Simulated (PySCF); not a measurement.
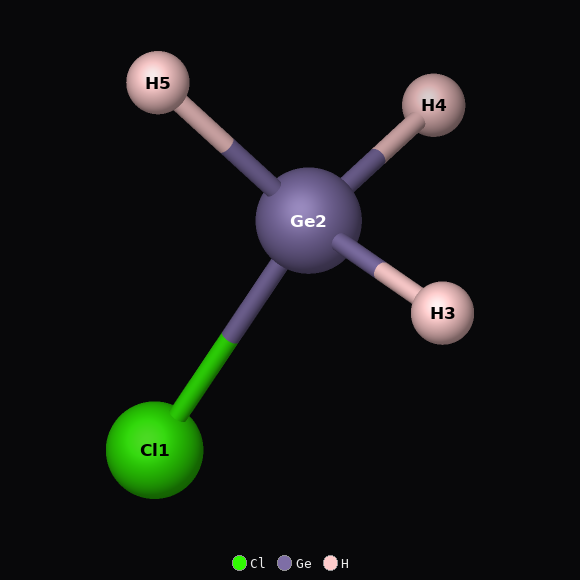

The computed structure is the end point of a GFN2-xTB optimisation. No frequency run is at hand to confirm it as a minimum. Properties computed with B3LYP/pcJ-1 (pcSseg-1 on Ge) indirect spin-spin coupling, non-relativistic, gas phase (PySCF 2.14.0). Isotopes: 1H.

Give the spin–spin coupling constants of these pairs, with the number of bonds between them: H3/H5, H3/H4, H4/H5.

| pair | bonds apart | J (Hz) |
| --- | --- | --- |
| H3, H5 | 2 | 16.9 |
| H3, H4 | 2 | 16.9 |
| H4, H5 | 2 | 16.9 |

The geometry is semi-empirical. Around Ge such bond lengths and angles can be off by a tenth of an ångström or more and by several degrees, and values that hang on the shape move with them.

The PySCF run behind this (5 atoms in its input) needed 4.6 s of wall time on one thread (processor not recorded).
